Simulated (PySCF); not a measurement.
# C2H3FSSe (SMILES FC(=[Se])CS) at M06-2X/aug-cc-pVDZ

Aim: the vertical singlet–triplet gap of C2H3FSSe at M06-2X/aug-cc-pVDZ, from 2 runs. The job is set up through a Python script.

The calculation is run with PySCF 2.14.0.

**1. Starting point**

C2H3FSSe has 8 atoms, charge 0, and is taken as a singlet. SMILES: `FC(=[Se])CS`. The shape comes from GFN2-xTB, which is rough for such elements, and wasn't checked as a minimum. This is one conformer, not always the lowest.

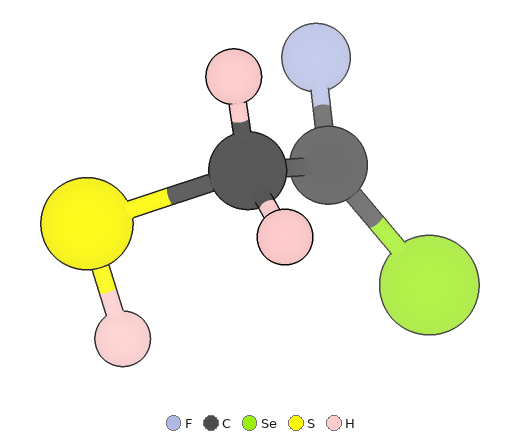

The structure, seen from a chosen angle (fluorine light blue, carbon dark grey, selenium green, sulfur yellow, hydrogen pink).

**2. The energy at M06-2X/aug-cc-pVDZ**

The input, run.py:

```python
from pyscf import gto, dft

mol = gto.M(
    atom='''
F       -1.134320      -1.620770      -0.372840
C        0.003760      -0.925890      -0.367400
Se       1.536220      -1.773240      -0.275840
C       -0.195810       0.537420      -0.391370
S       -0.496560       1.127540       1.332810
H       -1.096370       0.811050      -0.940860
H        0.676910       1.055820      -0.782980
H        0.706180       0.788070       1.798480
''',
    max_memory=1860,
    verbose=3,
    basis='aug-cc-pvdz',
)

ks = dft.RKS(mol, xc='m06-2x')
ks.conv_tol = 1e-10
ks.grids.level = 5
ks.kernel()
if not ks.converged:
    ks = ks.newton().run(ks.mo_coeff, ks.mo_occ)

e_final = ks.e_tot
print('E = %.10f Eh' % e_final)
```

On the command line:

```
$ OMP_NUM_THREADS=1 python run.py
```

Standard output:

```text
converged SCF energy = -2977.51726433446
E = -2977.5172643345 Eh
```

Run time: 2.3 min. Hardware: 1 thread of Arm Neoverse V1, shared host; peak memory 1.2 GiB.

**3. The triplet, same level**

The input, calc.py:

```python
from pyscf import gto, dft

molecule = gto.M(
    atom=[
    ('F', (-1.134320, -1.620770, -0.372840)),
    ('C', (0.003760, -0.925890, -0.367400)),
    ('Se', (1.536220, -1.773240, -0.275840)),
    ('C', (-0.195810, 0.537420, -0.391370)),
    ('S', (-0.496560, 1.127540, 1.332810)),
    ('H', (-1.096370, 0.811050, -0.940860)),
    ('H', (0.676910, 1.055820, -0.782980)),
    ('H', (0.706180, 0.788070, 1.798480)),
],
    verbose=4,
    basis='aug-cc-pvdz',
    spin=2,
    charge=0,
    max_memory=1860,
)

mf = dft.UKS(molecule, xc='m06-2x')
mf.conv_tol = 1e-10
mf.grids.level = 5
mf.kernel()
if not mf.converged:
    mf = mf.newton().run(mf.mo_coeff, mf.mo_occ)

e_tot = mf.e_tot
print('E = %.10f Eh' % e_tot)
```

On the command line:

```
$ OMP_NUM_THREADS=1 python calc.py
```

Standard output:

```text
PySCF version 2.14.0

[INPUT] num. atoms = 8
[INPUT] num. electrons = 74
[INPUT] charge = 0
[INPUT] spin (= nelec alpha-beta = 2S) = 2
[INPUT] symmetry False subgroup None
[INPUT] Mole.unit = angstrom
[INPUT] Symbol           X                Y                Z      unit          X                Y                Z       unit  Magmom
[INPUT]  1 F     -1.134320000000  -1.620770000000  -0.372840000000 AA   -2.143554137617  -3.062811410911  -0.704565488283 Bohr   0.0
[INPUT]  2 C      0.003760000000  -0.925890000000  -0.367400000000 AA    0.007105370228  -1.749678521474  -0.694285378165 Bohr   0.0
[INPUT]  3 Se     1.536220000000  -1.773240000000  -0.275840000000 AA    2.903035067079  -3.350937953124  -0.521262054200 Bohr   0.0
[INPUT]  4 C     -0.195810000000   0.537420000000  -0.391370000000 AA   -0.370027272451   1.015576613864  -0.739582113371 Bohr   0.0
[INPUT]  5 S     -0.496560000000   1.127540000000   1.332810000000 AA   -0.938362404414   2.130741794492   2.518645876082 Bohr   0.0
[INPUT]  6 H     -1.096370000000   0.811050000000  -0.940860000000 AA   -2.071839031189   1.532662373328  -1.777967721558 Bohr   0.0
[INPUT]  7 H      0.676910000000   1.055820000000  -0.782980000000 AA    1.279174510979   1.995210636838  -1.479617761012 Bohr   0.0
[INPUT]  8 H      0.706180000000   0.788070000000   1.798480000000 AA    1.334486794645   1.489236466986   3.398634640508 Bohr   0.0

nuclear repulsion = 395.291597478623
number of shells = 56
number of NR pGTOs = 274
number of NR cGTOs = 159
basis = aug-cc-pvdz
ecp = {}

******** <class 'pyscf.dft.uks.UKS'> ********
method = UKS
initial guess = minao
damping factor = 0
level_shift factor = 0
DIIS = <class 'pyscf.scf.diis.CDIIS'>
diis_start_cycle = 1
diis_space = 8
diis_damp = 0
SCF conv_tol = 1e-10
SCF conv_tol_grad = None
SCF max_cycles = 50
direct_scf = True
direct_scf_tol = 1e-13
number electrons alpha = 38  beta = 36
[... 20 lines left out ...]
WARN: HOMO -0.106811757050013 >= LUMO -0.282626924085249
[... 78 lines left out ...]
converged SCF energy = -2977.43730211093  <S^2> = 2.0086167  2S+1 = 3.005739
E = -2977.4373021109 Eh
```

It took 6.7 min on 1 thread of Arm Neoverse V1, shared host; peak memory 1.3 GiB.

**4. What came out**

Level: M06-2X/aug-cc-pVDZ.

| quantity | value |
| --- | --- |
| singlet: total energy | -2977.51726 Eh |
| singlet: dipole moment | 1.87 D |
| singlet: HOMO energy | -8.00 eV |
| singlet: LUMO energy | -1.92 eV |
| singlet: HOMO–LUMO gap | 6.08 eV |
| triplet: total energy | -2977.43730 Eh |
| triplet: dipole moment | 1.94 D |
| triplet: HOMO energy (highest over α and β) | -5.85 eV |
| triplet: LUMO energy (lowest over α and β) | -3.91 eV |
| triplet: ⟨S²⟩ | 2.009 |
| vertical energy of the triplet above the singlet | 2.176 eV |

**Reading.** At this shape the triplet lies 2.18 eV (210 kJ/mol) above the singlet. Mulliken charges (singlet) run from -0.43 on F1 to +0.32 on S5; in a basis this large or diffuse they mean little. Mulliken charges (triplet) run from -0.46 on F1 to +0.32 on Se3; in a basis this large or diffuse they mean little.
